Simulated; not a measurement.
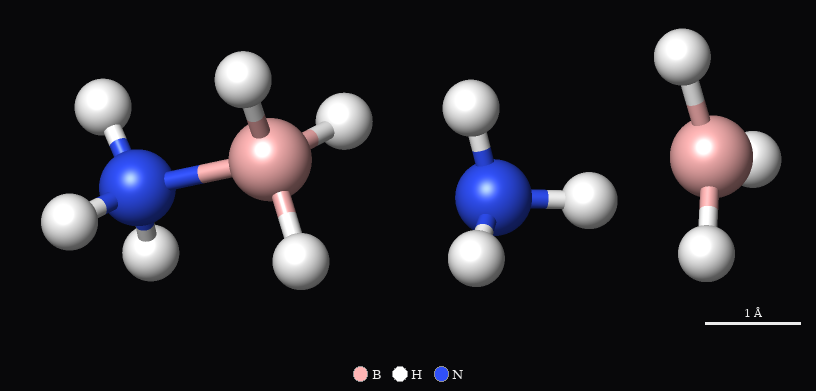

Two geometries of BNH₆, drawn at one scale. One is the start of a relaxation, the other its converged end. Style: ball-and-stick. Shown at a tilt.

Method: RKS r2SCANh-D4/def2-SVPD. Settings: no spin polarisation; force threshold 0.03 eV/Å; at most 50 steps.

**Which of the two is the end point?**

The left one is the relaxed one. The run was meant to prepare an end point of a later path (reaction) calculation, from a guessed geometry; whether the relaxed structure still is that end point isn't judged here. After 9 geometry steps the energy has fallen by 1.403 eV. The largest force component goes from 0.95 to 0.0082 eV/Å. The largest move after the best rigid fit is that of the N atom, 0.70 Å. By element the largest moves are N 0.70 Å, H 0.64 Å, B 0.41 Å. Among the contacts that change: B–N 2.739 → 1.640 Å, H–N 1.037 → 1.017 Å, B–H 1.202 → 1.220 Å. New bonds form, among them: B–N (2.74 → 1.64 Å). Bond angles that change, for instance: H–B–H 120.8° → 113.4°, H–B–H 119.7° → 113.4°, H–B–H 119.3° → 113.4°.

Time and hardware: the r2SCANh-D4/def2-SVPD relaxation behind this (8 atoms in its input) needed 13 s (wall time) on 2 threads of AMD EPYC 7R32 (Zen 2), with a peak memory of 0.16 GiB. The host was shared, so the time is rough. The program was a development build.
